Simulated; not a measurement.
# Molecular dynamics, with input and output: GaH3ClF (part 1 of 3)

GaH3ClF, computed with RKS B3LYP-D4/def2-SVP.

It belongs to a series of runs on one base structure; here: dynamics from the highest image of the converged band. Figures and captions count atoms from 1; the log counts them from 0 in places.

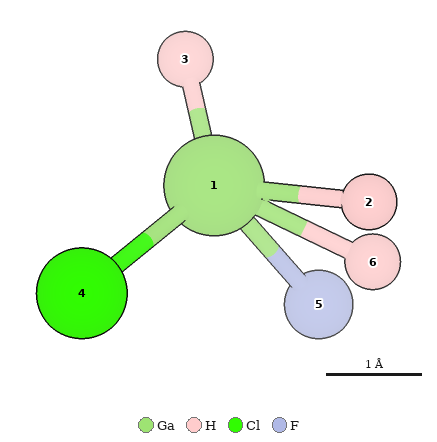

*The structure as given in the input (ball-and-stick view, seen at a tilt; atoms are numbered from 1 in the order of the input). Sticks mark near contacts.*

Key numbers:

| quantity | value |
| --- | --- |
| outcome | finished |
| mean temperature over the second half | 1419 K |
| trajectory | 200 steps, 100 fs |
| ensemble | nve |
| temperature in the input | 100.0 K |
| time step | 0.5 fs |
| potential energy (last step) | −67657.1426 eV |
| mean-field energy (last step) | −67657.0223 eV |
| largest force (length of the vector) (last step) | 1.152 eV/Å |
| hardware | 1 thread of Arm Neoverse V1, 24 GiB of memory available, shared host |
| wall time | 10 min |
| peak memory | 0.18 GiB |

So short a trajectory is not equilibrated.

The input:
```yaml
crystal:
  periodic: [false, false, false]
  atoms:
    - { symbol: Ga, position_ang: [-0.044411, -0.270347, -0.106429] }
    - { symbol: H, position_ang: [-0.169958, 0.209056, 1.599364] }
    - { symbol: H, position_ang: [1.304665, 0.018421, -0.806853] }
    - { symbol: Cl, position_ang: [-1.987959, -0.163174, -1.021606] }
    - { symbol: F, position_ang: [0.021027, -1.857173, 1.087792] }
    - { symbol: H, position_ang: [-0.096864, -0.824885, 1.665033] }
basis:
  gaussian: { orbitals: def2-SVP }
hamiltonian:
  xc: b3lyp
  dispersion: d4
md:
  timestep: 0.5
  n_steps: 200
  ensemble: nve
  temperature: 100.0
  initial_velocities: maxwell_boltzmann
  seed: 6927
```

Launch command:
```bash
dft run input.yaml --threads 1 --pin off --max-ram 2048MiB --backend cpu --events-out ev --progress --plain --runs-dir out
```

Log:
```
Engine: dft, aarch64-unknown-linux-gnu
Functional definition: B3LYP
  parameter a0 = 0.2
  parameter ax = 0.72
  parameter ac = 0.81
  exchange = (1 - a0 - ax)*slater_x + ax*b88_x + a0*exact_x
  correlation = (1 - ac)*vwn_rpa_c + ac*lyp_c
813 factors; integrals over basis functions are off by at most 2.7e-4 eV
mean field evaluation 1: about -67653.9570 eV, gradient 3.8e1 eV
mean field evaluation 2: about -67648.9159 eV, gradient 7.0e1 eV
mean field evaluation 4: about -67656.1553 eV, gradient 2.3e0 eV
mean field evaluation 8: about -67656.1659 eV, gradient 4.9e-2 eV
mean field evaluation 16: about -67656.1659 eV, gradient 1.6e-5 eV
mean field -67656.16591475 eV, -2486.3182383706 hartree, gradient 1.6e-5 eV, S^2 0.000000; 0 other end points of the search recorded, 0 dependent functions left out
the calculation of the forces begins
reference -67656.16614055 eV, -2486.3182466687 hartree; 30, 30 occupied and 49, 49 virtual orbitals, 813 factors
md step     0: t =     0.00 fs  T =   100.0 K  F+E_penalty+E_count = -67656.33489051 eV  E_kin = 0.051704 eV  conserved = -67656.28318651 eV  (25 SCF iters)
these checks for a lower state are left out or cut short: starts, cluster_reference, orbital_swaps, neighbouring_geometries, increment
813 factors; integrals over basis functions are off by at most 2.7e-4 eV
mean field -67656.16529285 eV, -2486.3182155164 hartree, gradient 1.0e-5 eV, S^2 0.000000; 0 other end points of the search recorded, 0 dependent functions left out
the calculation of the forces begins
reference -67656.16551879 eV, -2486.3182238193 hartree; 30, 30 occupied and 49, 49 virtual orbitals, 813 factors
md step     1: t =     0.50 fs  T =    98.8 K  F+E_penalty+E_count = -67656.33428900 eV  E_kin = 0.051109 eV  conserved = -67656.28318018 eV  (25 SCF iters)
[... from here on the SCF iterations and repeated set-up lines of each step are left out, up to the last step ...]
md step     2: t =     1.00 fs  T =    95.5 K  F+E_penalty+E_count = -67656.33254293 eV  E_kin = 0.049378 eV  conserved = -67656.28316523 eV  (24 SCF iters)
md step     3: t =     1.50 fs  T =    90.4 K  F+E_penalty+E_count = -67656.32988439 eV  E_kin = 0.046740 eV  conserved = -67656.28314403 eV  (24 SCF iters)
md step     4: t =     2.00 fs  T =    84.2 K  F+E_penalty+E_count = -67656.32664810 eV  E_kin = 0.043529 eV  conserved = -67656.28311916 eV  (24 SCF iters)
md step     5: t =     2.50 fs  T =    77.6 K  F+E_penalty+E_count = -67656.32322706 eV  E_kin = 0.040133 eV  conserved = -67656.28309370 eV  (25 SCF iters)
md step     6: t =     3.00 fs  T =    71.5 K  F+E_penalty+E_count = -67656.32002506 eV  E_kin = 0.036955 eV  conserved = -67656.28307037 eV  (23 SCF iters)
md step     7: t =     3.50 fs  T =    66.5 K  F+E_penalty+E_count = -67656.31741290 eV  E_kin = 0.034361 eV  conserved = -67656.28305147 eV  (23 SCF iters)
md step     8: t =     4.00 fs  T =    63.2 K  F+E_penalty+E_count = -67656.31569139 eV  E_kin = 0.032653 eV  conserved = -67656.28303872 eV  (23 SCF iters)
md step     9: t =     4.50 fs  T =    61.9 K  F+E_penalty+E_count = -67656.31506373 eV  E_kin = 0.032031 eV  conserved = -67656.28303311 eV  (23 SCF iters)
md step    10: t =     5.00 fs  T =    63.0 K  F+E_penalty+E_count = -67656.31561927 eV  E_kin = 0.032584 eV  conserved = -67656.28303494 eV  (23 SCF iters)
md step    11: t =     5.50 fs  T =    66.3 K  F+E_penalty+E_count = -67656.31732914 eV  E_kin = 0.034285 eV  conserved = -67656.28304376 eV  (24 SCF iters)
md step    12: t =     6.00 fs  T =    71.6 K  F+E_penalty+E_count = -67656.32005430 eV  E_kin = 0.036996 eV  conserved = -67656.28305834 eV  (24 SCF iters)
md step    13: t =     6.50 fs  T =    78.3 K  F+E_penalty+E_count = -67656.32356597 eV  E_kin = 0.040489 eV  conserved = -67656.28307679 eV  (24 SCF iters)
md step    14: t =     7.00 fs  T =    86.0 K  F+E_penalty+E_count = -67656.32757709 eV  E_kin = 0.044480 eV  conserved = -67656.28309666 eV  (24 SCF iters)
md step    15: t =     7.50 fs  T =    94.1 K  F+E_penalty+E_count = -67656.33178309 eV  E_kin = 0.048668 eV  conserved = -67656.28311494 eV  (28 SCF iters)
md step    16: t =     8.00 fs  T =   102.1 K  F+E_penalty+E_count = -67656.33590934 eV  E_kin = 0.052780 eV  conserved = -67656.28312900 eV  (28 SCF iters)
md step    17: t =     8.50 fs  T =   109.5 K  F+E_penalty+E_count = -67656.33975816 eV  E_kin = 0.056622 eV  conserved = -67656.28313598 eV  (29 SCF iters)
md step    18: t =     9.00 fs  T =   116.3 K  F+E_penalty+E_count = -67656.34325232 eV  E_kin = 0.060118 eV  conserved = -67656.28313411 eV  (30 SCF iters)
md step    19: t =     9.50 fs  T =   122.5 K  F+E_penalty+E_count = -67656.34646476 eV  E_kin = 0.063342 eV  conserved = -67656.28312276 eV  (26 SCF iters)
md step    20: t =    10.00 fs  T =   128.7 K  F+E_penalty+E_count = -67656.34963025 eV  E_kin = 0.066528 eV  conserved = -67656.28310253 eV  (29 SCF iters)
md step    21: t =    10.50 fs  T =   135.5 K  F+E_penalty+E_count = -67656.35313721 eV  E_kin = 0.070062 eV  conserved = -67656.28307533 eV  (29 SCF iters)
md step    22: t =    11.00 fs  T =   144.0 K  F+E_penalty+E_count = -67656.35750076 eV  E_kin = 0.074458 eV  conserved = -67656.28304297 eV  (29 SCF iters)
md step    23: t =    11.50 fs  T =   155.3 K  F+E_penalty+E_count = -67656.36332505 eV  E_kin = 0.080317 eV  conserved = -67656.28300838 eV  (29 SCF iters)
md step    24: t =    12.00 fs  T =   170.7 K  F+E_penalty+E_count = -67656.37125313 eV  E_kin = 0.088278 eV  conserved = -67656.28297505 eV  (29 SCF iters)
md step    25: t =    12.50 fs  T =   191.4 K  F+E_penalty+E_count = -67656.38190580 eV  E_kin = 0.098959 eV  conserved = -67656.28294728 eV  (29 SCF iters)
md step    26: t =    13.00 fs  T =   218.3 K  F+E_penalty+E_count = -67656.39580623 eV  E_kin = 0.112876 eV  conserved = -67656.28293033 eV  (29 SCF iters)
md step    27: t =    13.50 fs  T =   252.1 K  F+E_penalty+E_count = -67656.41329008 eV  E_kin = 0.130360 eV  conserved = -67656.28292991 eV  (29 SCF iters)
md step    28: t =    14.00 fs  T =   292.9 K  F+E_penalty+E_count = -67656.43441203 eV  E_kin = 0.151462 eV  conserved = -67656.28295001 eV  (28 SCF iters)
md step    29: t =    14.50 fs  T =   340.2 K  F+E_penalty+E_count = -67656.45888087 eV  E_kin = 0.175890 eV  conserved = -67656.28299062 eV  (28 SCF iters, 3 dispersion substeps)
md step    30: t =    15.00 fs  T =   392.7 K  F+E_penalty+E_count = -67656.48606499 eV  E_kin = 0.203019 eV  conserved = -67656.28304556 eV  (28 SCF iters, 3 dispersion substeps)
md step    31: t =    15.50 fs  T =   448.7 K  F+E_penalty+E_count = -67656.51509993 eV  E_kin = 0.231998 eV  conserved = -67656.28310237 eV  (28 SCF iters, 3 dispersion substeps)
md step    32: t =    16.00 fs  T =   506.6 K  F+E_penalty+E_count = -67656.54508896 eV  E_kin = 0.261943 eV  conserved = -67656.28314617 eV  (28 SCF iters, 3 dispersion substeps)
md step    33: t =    16.50 fs  T =   565.1 K  F+E_penalty+E_count = -67656.57533571 eV  E_kin = 0.292170 eV  conserved = -67656.28316585 eV  (28 SCF iters, 3 dispersion substeps)
md step    34: t =    17.00 fs  T =   623.5 K  F+E_penalty+E_count = -67656.60552052 eV  E_kin = 0.322362 eV  conserved = -67656.28315816 eV  (28 SCF iters, 3 dispersion substeps)
md step    35: t =    17.50 fs  T =   682.0 K  F+E_penalty+E_count = -67656.63575255 eV  E_kin = 0.352622 eV  conserved = -67656.28313009 eV  (28 SCF iters, 3 dispersion substeps)
md step    36: t =    18.00 fs  T =   741.5 K  F+E_penalty+E_count = -67656.66647019 eV  E_kin = 0.383375 eV  conserved = -67656.28309522 eV  (28 SCF iters, 3 dispersion substeps)
md step    37: t =    18.50 fs  T =   802.9 K  F+E_penalty+E_count = -67656.69822653 eV  E_kin = 0.415156 eV  conserved = -67656.28307071 eV  (28 SCF iters, 3 dispersion substeps)
md step    38: t =    19.00 fs  T =   867.2 K  F+E_penalty+E_count = -67656.73142702 eV  E_kin = 0.448356 eV  conserved = -67656.28307137 eV  (26 SCF iters, 3 dispersion substeps)
md step    39: t =    19.50 fs  T =   934.2 K  F+E_penalty+E_count = -67656.76611196 eV  E_kin = 0.483010 eV  conserved = -67656.28310223 eV  (28 SCF iters, 3 dispersion substeps)
md step    40: t =    20.00 fs  T =  1003.3 K  F+E_penalty+E_count = -67656.80187897 eV  E_kin = 0.518723 eV  conserved = -67656.28315634 eV  (28 SCF iters, 3 dispersion substeps)
md step    41: t =    20.50 fs  T =  1073.0 K  F+E_penalty+E_count = -67656.83800121 eV  E_kin = 0.554789 eV  conserved = -67656.28321220 eV  (28 SCF iters, 3 dispersion substeps)
md step    42: t =    21.00 fs  T =  1142.1 K  F+E_penalty+E_count = -67656.87374878 eV  E_kin = 0.590506 eV  conserved = -67656.28324267 eV  (28 SCF iters, 3 dispersion substeps)
md step    43: t =    21.50 fs  T =  1209.9 K  F+E_penalty+E_count = -67656.90878661 eV  E_kin = 0.625556 eV  conserved = -67656.28323060 eV  (28 SCF iters, 3 dispersion substeps)
md step    44: t =    22.00 fs  T =  1276.9 K  F+E_penalty+E_count = -67656.94340221 eV  E_kin = 0.660215 eV  conserved = -67656.28318686 eV  (28 SCF iters, 3 dispersion substeps)
md step    45: t =    22.50 fs  T =  1344.5 K  F+E_penalty+E_count = -67656.97831131 eV  E_kin = 0.695160 eV  conserved = -67656.28315163 eV  (28 SCF iters, 3 dispersion substeps)
md step    46: t =    23.00 fs  T =  1413.6 K  F+E_penalty+E_count = -67657.01404503 eV  E_kin = 0.730877 eV  conserved = -67656.28316775 eV  (28 SCF iters, 3 dispersion substeps)
md step    47: t =    23.50 fs  T =  1483.6 K  F+E_penalty+E_count = -67657.05031603 eV  E_kin = 0.767071 eV  conserved = -67656.28324497 eV  (28 SCF iters, 3 dispersion substeps)
md step    48: t =    24.00 fs  T =  1552.2 K  F+E_penalty+E_count = -67657.08589099 eV  E_kin = 0.802543 eV  conserved = -67656.28334752 eV  (28 SCF iters, 3 dispersion substeps)
md step    49: t =    24.50 fs  T =  1616.3 K  F+E_penalty+E_count = -67657.11913594 eV  E_kin = 0.835714 eV  conserved = -67656.28342150 eV  (28 SCF iters, 3 dispersion substeps)
md step    50: t =    25.00 fs  T =  1673.8 K  F+E_penalty+E_count = -67657.14884163 eV  E_kin = 0.865409 eV  conserved = -67656.28343288 eV  (29 SCF iters, 3 dispersion substeps)
md step    51: t =    25.50 fs  T =  1724.0 K  F+E_penalty+E_count = -67657.17475271 eV  E_kin = 0.891367 eV  conserved = -67656.28338618 eV  (28 SCF iters, 3 dispersion substeps)
md step    52: t =    26.00 fs  T =  1768.1 K  F+E_penalty+E_count = -67657.19751294 eV  E_kin = 0.914198 eV  conserved = -67656.28331467 eV  (28 SCF iters, 3 dispersion substeps)
md step    53: t =    26.50 fs  T =  1808.2 K  F+E_penalty+E_count = -67657.21816180 eV  E_kin = 0.934903 eV  conserved = -67656.28325835 eV  (28 SCF iters, 3 dispersion substeps)
md step    54: t =    27.00 fs  T =  1845.6 K  F+E_penalty+E_count = -67657.23752048 eV  E_kin = 0.954275 eV  conserved = -67656.28324581 eV  (28 SCF iters, 3 dispersion substeps)
md step    55: t =    27.50 fs  T =  1880.8 K  F+E_penalty+E_count = -67657.25575708 eV  E_kin = 0.972474 eV  conserved = -67656.28328357 eV  (28 SCF iters, 3 dispersion substeps)
md step    56: t =    28.00 fs  T =  1912.7 K  F+E_penalty+E_count = -67657.27228764 eV  E_kin = 0.988933 eV  conserved = -67656.28335447 eV  (28 SCF iters, 3 dispersion substeps)
md step    57: t =    28.50 fs  T =  1939.2 K  F+E_penalty+E_count = -67657.28605094 eV  E_kin = 1.002631 eV  conserved = -67656.28341945 eV  (26 SCF iters, 3 dispersion substeps)
md step    58: t =    29.00 fs  T =  1958.6 K  F+E_penalty+E_count = -67657.29609014 eV  E_kin = 1.012651 eV  conserved = -67656.28343950 eV  (29 SCF iters, 3 dispersion substeps)
md step    59: t =    29.50 fs  T =  1970.3 K  F+E_penalty+E_count = -67657.30214922 eV  E_kin = 1.018749 eV  conserved = -67656.28340000 eV  (29 SCF iters, 3 dispersion substeps)
md step    60: t =    30.00 fs  T =  1975.8 K  F+E_penalty+E_count = -67657.30487436 eV  E_kin = 1.021543 eV  conserved = -67656.28333155 eV  (29 SCF iters, 3 dispersion substeps)
md step    61: t =    30.50 fs  T =  1976.7 K  F+E_penalty+E_count = -67657.30534098 eV  E_kin = 1.022047 eV  conserved = -67656.28329428 eV  (29 SCF iters, 3 dispersion substeps)
md step    62: t =    31.00 fs  T =  1974.4 K  F+E_penalty+E_count = -67657.30414909 eV  E_kin = 1.020819 eV  conserved = -67656.28333059 eV  (29 SCF iters, 3 dispersion substeps)
md step    63: t =    31.50 fs  T =  1967.7 K  F+E_penalty+E_count = -67657.30079499 eV  E_kin = 1.017370 eV  conserved = -67656.28342522 eV  (29 SCF iters, 3 dispersion substeps)
md step    64: t =    32.00 fs  T =  1954.2 K  F+E_penalty+E_count = -67657.29389840 eV  E_kin = 1.010382 eV  conserved = -67656.28351596 eV  (29 SCF iters, 3 dispersion substeps)
md step    65: t =    32.50 fs  T =  1931.4 K  F+E_penalty+E_count = -67657.28213414 eV  E_kin = 0.998591 eV  conserved = -67656.28354362 eV  (29 SCF iters, 3 dispersion substeps)
md step    66: t =    33.00 fs  T =  1898.6 K  F+E_penalty+E_count = -67657.26513432 eV  E_kin = 0.981643 eV  conserved = -67656.28349167 eV  (29 SCF iters, 3 dispersion substeps)
md step    67: t =    33.50 fs  T =  1857.4 K  F+E_penalty+E_count = -67657.24375184 eV  E_kin = 0.960364 eV  conserved = -67656.28338827 eV  (29 SCF iters, 3 dispersion substeps)
md step    68: t =    34.00 fs  T =  1811.0 K  F+E_penalty+E_count = -67657.21963938 eV  E_kin = 0.936358 eV  conserved = -67656.28328114 eV  (29 SCF iters, 3 dispersion substeps)
md step    69: t =    34.50 fs  T =  1762.5 K  F+E_penalty+E_count = -67657.19451760 eV  E_kin = 0.911308 eV  conserved = -67656.28320994 eV  (29 SCF iters, 3 dispersion substeps)
md step    70: t =    35.00 fs  T =  1714.3 K  F+E_penalty+E_count = -67657.16955358 eV  E_kin = 0.886362 eV  conserved = -67656.28319193 eV  (29 SCF iters, 3 dispersion substeps)
md step    71: t =    35.50 fs  T =  1666.9 K  F+E_penalty+E_count = -67657.14509465 eV  E_kin = 0.861879 eV  conserved = -67656.28321571 eV  (29 SCF iters, 3 dispersion substeps)
md step    72: t =    36.00 fs  T =  1620.0 K  F+E_penalty+E_count = -67657.12084119 eV  E_kin = 0.837595 eV  conserved = -67656.28324586 eV  (29 SCF iters, 3 dispersion substeps)
md step    73: t =    36.50 fs  T =  1572.7 K  F+E_penalty+E_count = -67657.09639528 eV  E_kin = 0.813157 eV  conserved = -67656.28323782 eV  (29 SCF iters, 3 dispersion substeps)
md step    74: t =    37.00 fs  T =  1525.6 K  F+E_penalty+E_count = -67657.07193971 eV  E_kin = 0.788774 eV  conserved = -67656.28316533 eV  (29 SCF iters, 3 dispersion substeps)
md step    75: t =    37.50 fs  T =  1480.7 K  F+E_penalty+E_count = -67657.04861667 eV  E_kin = 0.765568 eV  conserved = -67656.28304858 eV  (27 SCF iters, 3 dispersion substeps)
md step    76: t =    38.00 fs  T =  1441.4 K  F+E_penalty+E_count = -67657.02821633 eV  E_kin = 0.745267 eV  conserved = -67656.28294884 eV  (29 SCF iters, 3 dispersion substeps)
md step    77: t =    38.50 fs  T =  1410.6 K  F+E_penalty+E_count = -67657.01224773 eV  E_kin = 0.729321 eV  conserved = -67656.28292637 eV  (24 SCF iters, 3 dispersion substeps)
md step    78: t =    39.00 fs  T =  1388.8 K  F+E_penalty+E_count = -67657.00103873 eV  E_kin = 0.718049 eV  conserved = -67656.28299008 eV  (24 SCF iters, 3 dispersion substeps)
md step    79: t =    39.50 fs  T =  1374.2 K  F+E_penalty+E_count = -67656.99361251 eV  E_kin = 0.710524 eV  conserved = -67656.28308850 eV  (23 SCF iters, 3 dispersion substeps)
md step    80: t =    40.00 fs  T =  1364.1 K  F+E_penalty+E_count = -67656.98845562 eV  E_kin = 0.705301 eV  conserved = -67656.28315451 eV  (29 SCF iters, 3 dispersion substeps)
md step    81: t =    40.50 fs  T =  1356.5 K  F+E_penalty+E_count = -67656.98453399 eV  E_kin = 0.701380 eV  conserved = -67656.28315365 eV  (30 SCF iters, 3 dispersion substeps)
md step    82: t =    41.00 fs  T =  1351.4 K  F+E_penalty+E_count = -67656.98181988 eV  E_kin = 0.698719 eV  conserved = -67656.28310090 eV  (29 SCF iters, 3 dispersion substeps)
md step    83: t =    41.50 fs  T =  1350.1 K  F+E_penalty+E_count = -67656.98108577 eV  E_kin = 0.698047 eV  conserved = -67656.28303894 eV  (29 SCF iters, 3 dispersion substeps)
md step    84: t =    42.00 fs  T =  1354.3 K  F+E_penalty+E_count = -67656.98325916 eV  E_kin = 0.700251 eV  conserved = -67656.28300857 eV  (29 SCF iters, 3 dispersion substeps)
md step    85: t =    42.50 fs  T =  1365.0 K  F+E_penalty+E_count = -67656.98878039 eV  E_kin = 0.705749 eV  conserved = -67656.28303144 eV  (30 SCF iters, 3 dispersion substeps)
md step    86: t =    43.00 fs  T =  1381.3 K  F+E_penalty+E_count = -67656.99726521 eV  E_kin = 0.714164 eV  conserved = -67656.28310165 eV  (29 SCF iters, 3 dispersion substeps)
```
